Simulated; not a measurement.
# Simulated STM of Ni(110)-(2x1)-O added row, part 2 of 4

Wanted: filled- and empty-state images of Ni(110)-(2x1)-O added row.

Plane-wave DFT, r2SCAN, built-in PAW (the session's first sound run).

So far, work function, upper face (eV): step 2 (relaxation) 4.85.

## 3. Band densities for the images

This step: plane-wave DFT, r2SCAN, built-in PAW; Tersoff-Hamann images.

In the Tersoff-Hamann model the current follows the density of the states between the Fermi level and the bias, at the tip's place. That density is a faint tail, so the mesh is dense, empty bands are added and converged tightly, and narrow windows give the spectrum.

The input, input.yaml:

```yaml
crystal:
  lattice:
    - [3.52, 0.0, 0.0]
    - [0.0, 4.9780317396, 0.0]
    - [0.0, 0.0, 22.0780317396]
  atoms:
    - { symbol: Ni, position: [0.0, 0.0, 0.3849980877], spin: 0.7 }
    - { symbol: Ni, position: [0.0, 0.5, 0.3849980877], spin: 0.7 }
    - { symbol: Ni, position: [0.5, 0.25, 0.4413666965], spin: 0.7 }
    - { symbol: Ni, position: [0.5, 0.75, 0.4413666965], spin: 0.7 }
    - { symbol: Ni, position: [0.0, 0.0, 0.4924925283], spin: 0.7 }
    - { symbol: Ni, position: [0.0, 0.5, 0.4954138194], spin: 0.7 }
    - { symbol: Ni, position: [0.5, 0.2538811704, 0.5498951834], spin: 0.7 }
    - { symbol: Ni, position: [0.5, 0.7461188296, 0.5498951834], spin: 0.7 }
    - { symbol: Ni, position: [0.0, 0.0, 0.6054472472], spin: 0.7 }
    - { symbol: O, position: [0.5, 0.0, 0.6184209534] }
magnetization:
  spin_polarized: true
kpoints:
  mp_grid: { grid: [18, 12, 1] }
hamiltonian:
  xc: r2scan
scf:
  occupations: { method: fermi_dirac, width: 0.05 }
  convergence: { dr2_threshold: 1.0e-09 }
  n_extra_bands: 22
efield:
  axis: 3
  dipole_correction: true
  ramp_position: 0.97
  ramp_width: 0.06
output:
  band_densities:
    - { e_range: [-0.2, 0] }
    - { e_range: [-0.7, 0] }
    - { e_range: [-1.5, 0] }
    - { e_range: [0, 0.2] }
    - { e_range: [0, 0.7] }
    - { e_range: [0, 1.5] }
    - { e_range: [-2.0, -1.8] }
    - { e_range: [-1.8, -1.6] }
    - { e_range: [-1.6, -1.4] }
    - { e_range: [-1.4, -1.2] }
    - { e_range: [-1.2, -1.0] }
    - { e_range: [-1.0, -0.8] }
    - { e_range: [-0.8, -0.6] }
    - { e_range: [-0.6, -0.4] }
    - { e_range: [-0.4, -0.2] }
    - { e_range: [0.2, 0.4] }
    - { e_range: [0.4, 0.6] }
    - { e_range: [0.6, 0.8] }
    - { e_range: [0.8, 1.0] }
    - { e_range: [1.0, 1.2] }
    - { e_range: [1.2, 1.4] }
    - { e_range: [1.4, 1.6] }
    - { e_range: [1.6, 1.8] }
    - { e_range: [1.8, 2.0] }
  band_residual_tolerance: 0.0001
  dos: { projected: true, e_range: [-5, 4] }
  write_potential: true
  write_density: true
  volumetric_format: npy
```

Started as:

```bash
dft run input.yaml --threads 4 --pin off --max-ram 12288MiB --backend cpu --events-out ev --progress --plain --runs-dir out
```

Numbers of over 12 decimals in the logs are rounded to 6 here.

The program printed:

```text
[...]
Crystal: 10 atoms, lattice volume = 386.866 Å³
Basis set: ecut = 500 eV, 9835 PW (Γ), exchange–correlation on 108×160×648 points (64 copies of the dense FFT grid, shifted against one another)
Bands: 106, of which v1, the nominal top of the filled ones, is band 84 counted from 1 (83 counted from 0)
Symmetry: 4 space group operations
k-points: 70 of 216
[...]
Starting moments: Σ|m| = 6.3 μB on 9 of 10 sites
[...]
SCF iter   1: F=—  HF=-53160.059290 eV  |F-HF|=—  |Δ(HF+E_count)|=         —  Δρ=2.86e-2 (↑2.85e-2 ↓2.86e-2)  dr2=1.11e1  dr2_τ=1.29e-1  dr2_m=1.51e0  M=7.507 μB ∫|m|=7.953 μB  β_m=1.00  ethr=3.10e-3  p=0.000 e·Å  D=3.67e-8 V/Å  ΔV_dip=-0.00 eV  dr2_dipole=1.51e-2  V_vac-E_F(+/−)=7.34/7.34 eV  ⟨swp⟩=9.6  Hψ=76220  notcnv=0  defer=672
[...]
SCF iter  33: F=-53170.681670 eV  HF=-53170.681670 eV  |F-HF|=4.87e-10  |Δ(HF+E_count)|=  4.37e-11  Δρ=2.62e-7 (↑3.10e-8 ↓2.62e-7)  dr2=3.43e-10  dr2_τ=6.22e-13  dr2_m=4.91e-11  M=7.253 μB ∫|m|=8.801 μB  ethr=1.00e-12  p=-0.068 e·Å  D=-3.17e-2 V/Å  ΔV_dip=0.70 eV  dr2_dipole=2.13e-11  V_vac-E_F(+/−)=4.86/4.16 eV  ⟨swp⟩=8.9  Hψ=45203  notcnv=0
SCF 1 converged in 33 iterations: F = -53170.681670 eV  dr2 = 3.43e-10
[...]
Symmetry: 2 space group operations
k-points: 70 of 216 (time reversal used)
[...]
SCF iter   4: F=—  HF=-53170.681670 eV  |F-HF|=—  |Δ(HF+E_count)|=   1.97e-8  Δρ=1.69e-6 (↑1.42e-6 ↓1.69e-6)  dr2=8.62e-8  dr2_τ=1.15e-10  dr2_m=2.74e-10  M=7.253 μB ∫|m|=8.801 μB  β_m=1.20  ethr=1.00e-12  p=-0.068 e·Å  D=-3.17e-2 V/Å  ΔV_dip=0.70 eV  dr2_dipole=1.65e-8  V_vac-E_F(+/−)=4.86/4.16 eV  ⟨swp⟩=2.0  Hψ=50601  notcnv=0  κ⁻¹=3.5e-1(r=2)
[...]
this state was not tested for a lower state beside it, because the mixer in use, unlike msr1, does not test its closes by its own steps (another_mixer; see scf.mixing.algorithm and scf.lower_state_search)
SCF converged after 33 iterations
[...]
Magnetization: 7.2530 μB (87.6265 up, 80.3735 down)
Absolute magnetization: 8.8089 μB (∫|ρ↑−ρ↓|, with the PAW one-centre terms)
[...]
Per-site moments (μB) at R_I (Å): [(0.922610, 0.978972), (0.995941, 1.005577), (0.770112, 0.988421), (0.770112, 0.988421), (0.897985, 0.978972), (0.849151, 1.005577), (0.853072, 0.813177), (0.853072, 0.813177), (0.697073, 0.735552), (0.187986, 0.735552)]
Free energy (F): -53170.681670 eV
[...]
Internal energy: -53170.604361 eV  (E = F + TS)
E sigma→0 (E₀):  -53170.643016 eV
Entropy (-TS):   -0.077309 eV (-7.731 meV/atom)
Fermi energy:    1.487812 eV
Dipole field:    D = -0.031689 V/Å  (p = -0.067749 e·Å, saw-weighted, corrected)
Work function:   Φ+ = 4.8593 eV   Φ− = 4.1596 eV
[...]
--- Band table (eV; the first three rows and the last of 140) ---
  k-point 0 ↑: bands = [... 80 lower, 0.3490, 0.4131, 0.4416, 0.4454, 0.5306, 0.5528, 0.6913, 2.0492, ... 18 higher]
  k-point 1 ↑: bands = [... 80 lower, 0.3524, 0.3934, 0.4287, 0.4409, 0.5126, 0.5635, 0.6826, 1.7153, ... 18 higher]
  k-point 2 ↑: bands = [... 80 lower, 0.3389, 0.3434, 0.4008, 0.4185, 0.4752, 0.5770, 0.6450, 1.1795, ... 18 higher]
  k-point 69 ↓: bands = [... 80 lower, 1.4268, 1.8239, 1.8714, 1.9204, 1.9239, 2.0529, 2.2117, 2.2636, ... 18 higher]
--- Band densities, each state counted as filled ---
  window                                       electrons  max residual (eV)  cut levels
  e_range: [-0.2, 0]                 0.245370 + 1.763889             3.1e-6           0
  e_range: [-0.7, 0]                 1.106481 + 7.550926             3.1e-6           0
  e_range: [-1.5, 0]               11.518519 + 17.703704             3.1e-6           0
  e_range: [0, 0.2]                  0.250000 + 1.532407             8.0e-6           0
  e_range: [0, 0.7]                  0.898148 + 6.421296             4.8e-5           0
  e_range: [0, 1.5]                  1.916667 + 8.328704             4.8e-5           0
  e_range: [-2, -1.8]                2.449074 + 2.296296             2.8e-6           0
  e_range: [-1.8, -1.6]              3.273148 + 2.546296             2.8e-6           0
  e_range: [-1.6, -1.4]              2.981481 + 3.361111             2.8e-6           0
  e_range: [-1.4, -1.2]              3.277778 + 2.013889             2.8e-6           0
  e_range: [-1.2, -1]                3.708333 + 2.518519             2.8e-6           0
  e_range: [-1, -0.8]                1.412037 + 2.796296             2.8e-6           0
  e_range: [-0.8, -0.6]              0.777778 + 2.578704             2.8e-6           0
  e_range: [-0.6, -0.4]              0.259259 + 2.347222             2.8e-6           0
  e_range: [-0.4, -0.2]              0.236111 + 2.087963             2.6e-6           0
  e_range: [0.2, 0.4]                0.277778 + 1.763889             8.4e-6           0
  e_range: [0.4, 0.6]                0.236111 + 2.398148             3.9e-5           0
  e_range: [0.6, 0.8]                0.291667 + 1.180556             4.8e-5           0
  e_range: [0.8, 1]                  0.236111 + 0.583333             2.8e-5           0
  e_range: [1, 1.2]                  0.300926 + 0.449074             4.3e-5           0
  e_range: [1.2, 1.4]                0.194444 + 0.291667             4.1e-5           0
  e_range: [1.4, 1.6]                0.328704 + 0.347222             4.1e-5           0
  e_range: [1.6, 1.8]                0.347222 + 0.291667             2.3e-5           0
  e_range: [1.8, 2]                  0.189815 + 0.305556             4.4e-5           0
```

Elapsed: 33 min, on 4 threads of Arm Neoverse V1, shared host; peak memory 7.1 GiB; 2.2 h of CPU time.

Reading the cycles: dr2 is the Hartree energy of the density residual (eV), the measure of convergence; HF is the Harris–Foulkes estimate of the energy, which meets the free energy F at convergence.

Numbers from this step:

```
energy at zero smearing        : -53170.6430 eV
total moment                   : 7.253 μB
work function, upper face      : 4.859 eV
work function, lower face      : 4.160 eV
dipole along the normal        : -0.06775 e·Å
decay constant at -0.2 V       : 1.375 Å⁻¹
decay constant at -0.7 V       : 1.391 Å⁻¹
decay constant at -1.5 V       : 1.390 Å⁻¹
decay constant at +0.2 V       : 1.346 Å⁻¹
decay constant at +0.7 V       : 1.277 Å⁻¹
decay constant at +1.5 V       : 1.137 Å⁻¹
step between the vacuum levels : 0.6996 eV
```

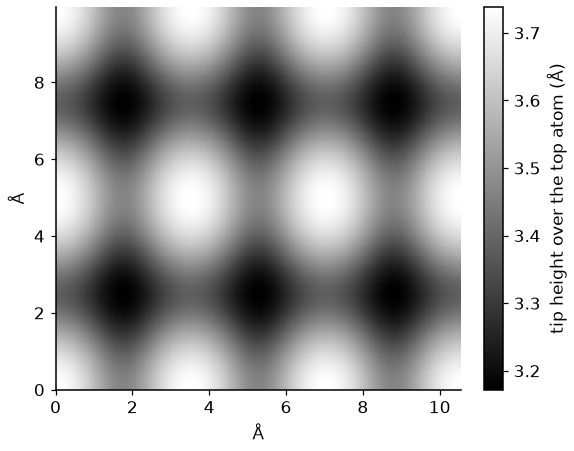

Tip height over the top atom over a1 and a2. Constant current at the density 2.007e-06 e/Å^3, sample bias +0.7 V. The cell is repeated, with its origin at the lower left corner.

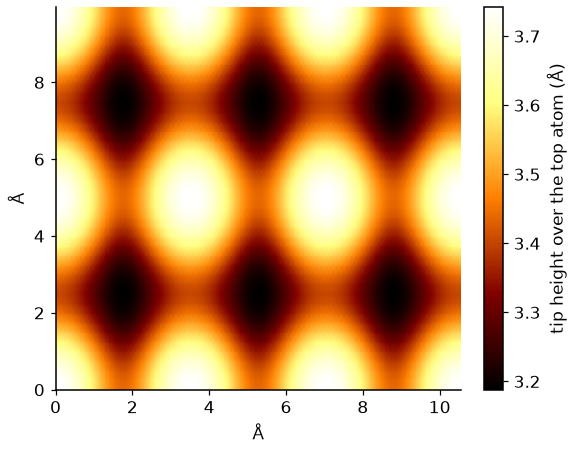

Tip height over the top atom over a1 and a2. Constant current at the density 1.803e-06 e/Å^3, sample bias +0.7 V, tip polarisation 0.4 along the up spin. The cell is repeated, with its origin at the lower left corner.

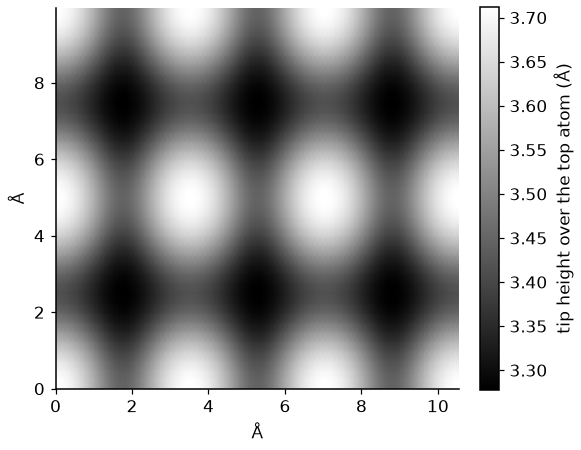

Tip height over the top atom over a1 and a2. Constant current at the density 7.208e-06 e/Å^3, sample bias +1.5 V. The cell is repeated, with its origin at the lower left corner.

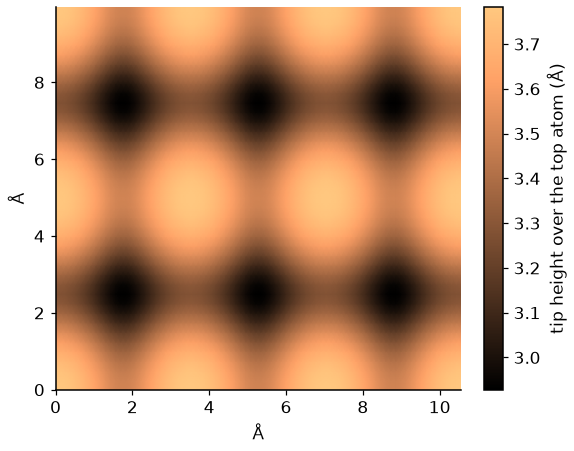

Tip height over the top atom over a1 and a2. Constant current at the density 1.972e-06 e/Å^3, sample bias -0.7 V, tip polarisation 0.4 along the up spin. The cell is repeated, with its origin at the lower left corner.

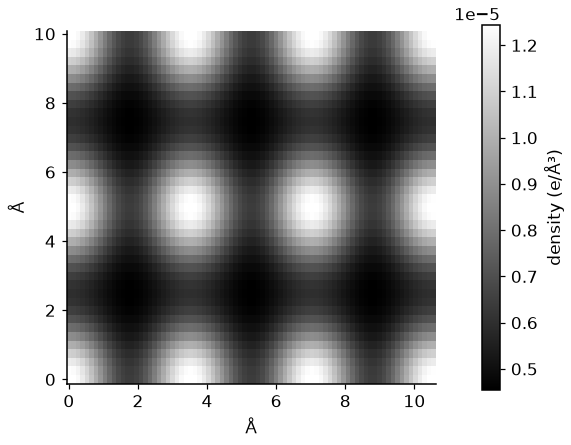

Density over a1 and a2. Constant height 3.5 Å over the top atom, sample bias +1.5 V. The cell is repeated, with its origin at the lower left corner.

Local density of states 4 A over the top atom against energy, zero at the Fermi level; values in e/(Å³ eV):

```csv
energy (eV),mean over the cell,over O (atom 10),over Ni (atom 9)
-1.90,5.8e-7,7.4e-7,9.7e-7
-1.70,9.3e-7,1.2e-6,1.6e-6
-1.50,9.4e-7,1.1e-6,1.6e-6
-1.30,7.7e-7,9.1e-7,1.5e-6
-1.10,1.6e-6,1.9e-6,2.9e-6
-0.90,1.5e-6,2.1e-6,2.6e-6
-0.70,1.5e-6,1.9e-6,2.8e-6
-0.50,1.3e-6,1.3e-6,3.1e-6
-0.30,5.9e-7,5.7e-7,1.2e-6
-0.10,6.1e-7,7.1e-7,1.1e-6
0.10,5.2e-7,6.3e-7,9.1e-7
0.30,6.2e-7,7.8e-7,9.6e-7
0.50,9.8e-7,7.1e-7,1.7e-6
0.70,1.6e-6,1.2e-6,2.8e-6
0.90,1.1e-6,7.2e-7,2.1e-6
1.10,1.7e-6,1.5e-6,2.3e-6
1.30,3.2e-6,3.2e-6,4.5e-6
1.50,3.5e-6,3.3e-6,5.4e-6
1.70,1.9e-6,1.7e-6,3.0e-6
1.90,4.9e-6,5.2e-6,6.5e-6
```

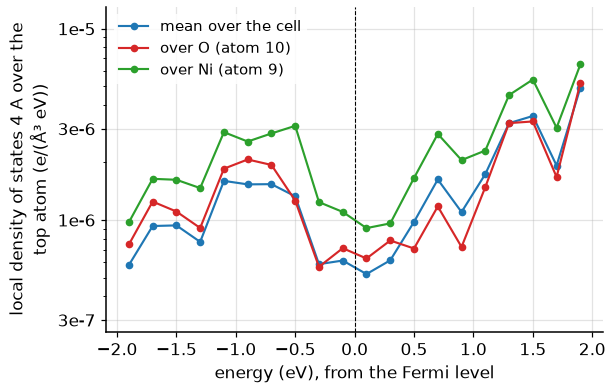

Local density of states 4 A over the top atom against energy.

The spin polarisation of the vacuum states at 4 A by energy, zero at the Fermi level:

```csv
energy (eV),mean over the cell,over O (atom 10),over Ni (atom 9)
-1.90,0.354,0.247,0.296
-1.70,0.588,0.557,0.581
-1.50,0.378,0.518,0.458
-1.30,0.306,0.297,0.395
-1.10,-0.0803,-0.105,0.0196
-0.90,-0.347,-0.126,-0.269
-0.70,-0.669,-0.734,-0.684
-0.50,-0.860,-0.920,-0.854
-0.30,-0.786,-0.870,-0.711
-0.10,-0.574,-0.838,-0.379
0.10,-0.580,-0.587,-0.465
0.30,-0.492,-0.760,-0.435
0.50,-0.195,-0.110,-0.287
0.70,0.447,0.683,0.165
0.90,0.443,0.455,0.438
1.10,-0.381,-0.410,-0.302
1.30,0.199,0.426,0.0760
1.50,0.206,0.415,0.0916
1.70,0.382,0.543,0.214
1.90,-0.781,-0.861,-0.785
```

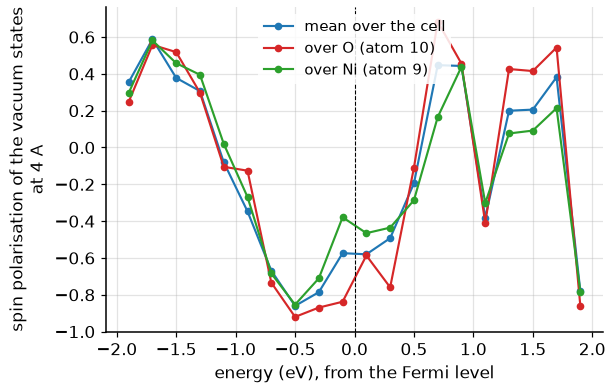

Spin polarisation of the vacuum states at 4 A against energy.

States from 0 to 1.5 eV. Table of planar mean of the window's density by height over the top atom:

```csv
height over the top atom (Å),planar mean of the window's density (e/Å³)
1.50,0.00100
1.75,5.3e-4
2.00,2.8e-4
2.25,1.5e-4
2.50,8.0e-5
2.75,4.3e-5
3.00,2.4e-5
3.25,1.3e-5
3.50,7.2e-6
3.75,4.0e-6
4.00,2.3e-6
4.25,1.3e-6
4.50,7.4e-7
4.75,4.3e-7
5.00,2.5e-7
5.25,1.5e-7
5.50,8.7e-8
5.75,5.2e-8
6.00,3.2e-8
6.25,2.0e-8
6.50,1.4e-8
6.75,9.7e-9
```

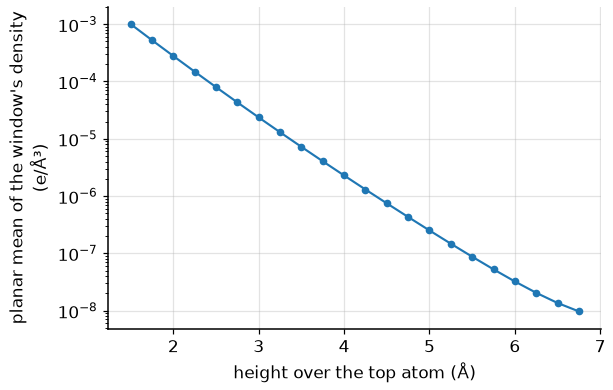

Planar mean of the window's density against height over the top atom.

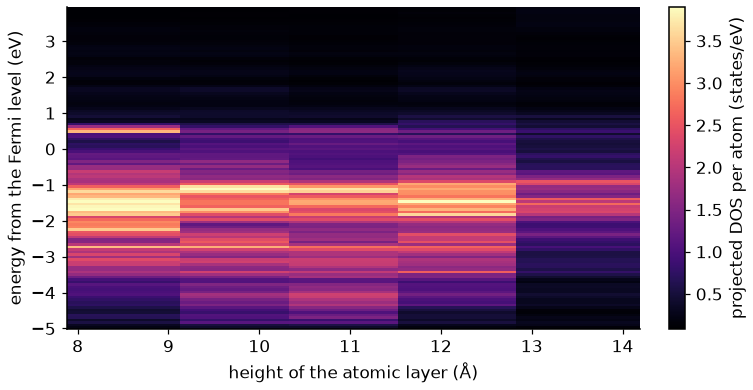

Projected DOS per atom over height of the atomic layer and energy from the Fermi level. Layers: Ni2 Ni2 Ni2 Ni2 NiO from below.

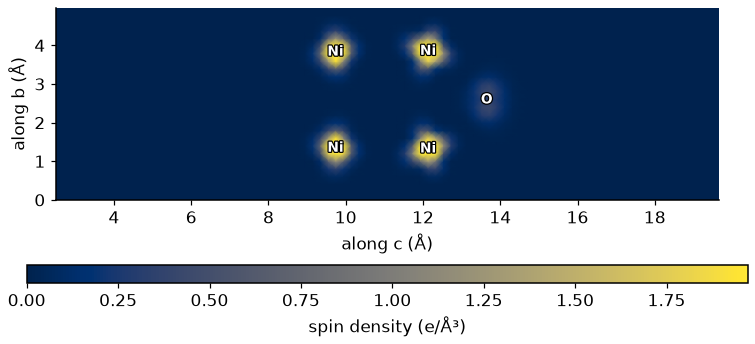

Spin density in the cb plane at fractional x = 0.500, with atoms of Ni and O within 0.2 Å of it. The map starts off the cell's origin, so that atoms lie inside it. The far vacuum is left out of the map.

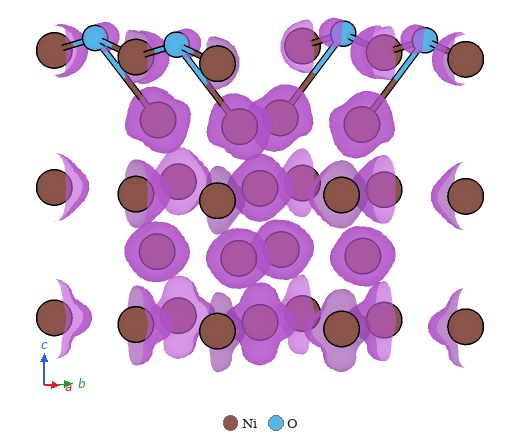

Surface of spin density = 0.27 e/Å³, which holds about 70 % of the integral of its size. 2×1×1 cells are drawn.

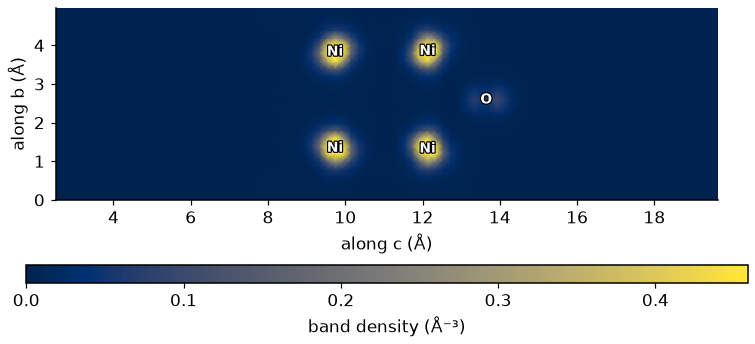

Band density in the cb plane at fractional x = 0.500, with atoms of Ni and O within 0.2 Å of it. The map starts off the cell's origin, so that atoms lie inside it. The far vacuum is left out of the map.

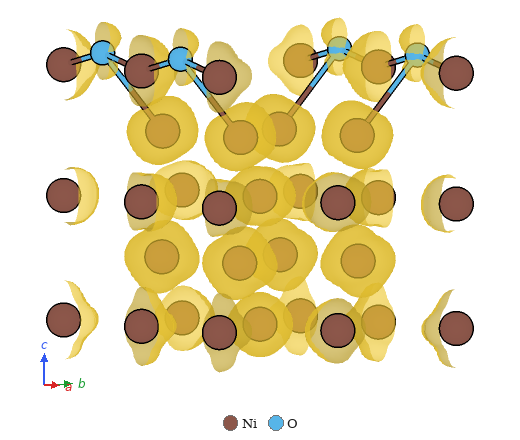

Surface of band density = 0.035 Å⁻³, which holds about 70 % of the integral of its size. 2×1×1 cells are drawn.

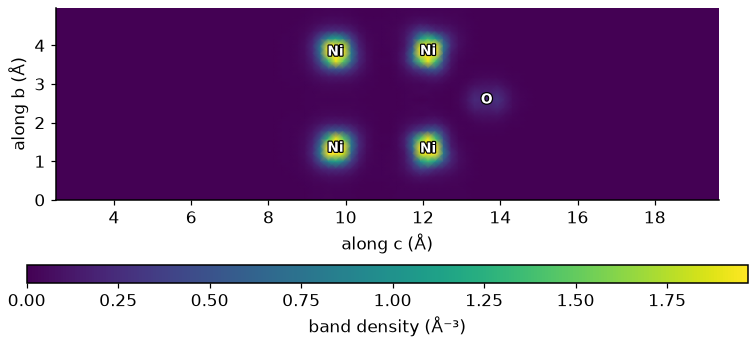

Band density in the cb plane at fractional x = 0.500, with atoms of Ni and O within 0.2 Å of it. The map starts off the cell's origin, so that atoms lie inside it. The far vacuum is left out of the map.

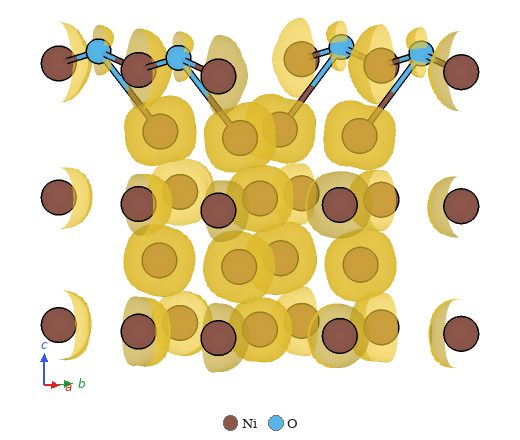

Surface of band density = 0.15 Å⁻³, which holds about 70 % of the integral of its size. 2×1×1 cells are drawn.

By hand: a state at energy E under a flat barrier decays with κ = 0.512 √(barrier in eV) Å⁻¹. For the window at +0.2 V the mean barrier is 4.86 − (+0.10) = 4.76 eV, so κ = 1.12 Å⁻¹ for states at the zone centre; the fit gives 1.35 Å⁻¹. It is larger, as for states with momentum along the surface, which decay faster.

Over the biases and setpoints the corrugation runs from 0.44 to 0.85 Å.

(Continued in part 3 of 4.)

[Logs are printed without paths, hosts, clocks, repeated set-up lines and the standing remarks that a program may print on its own settings, such as how far it seeks lower states.]

[Hosts, paths, dates, database ids (printed as entryN), source tags and the programs' standing remarks are cut or masked in the printed files.]
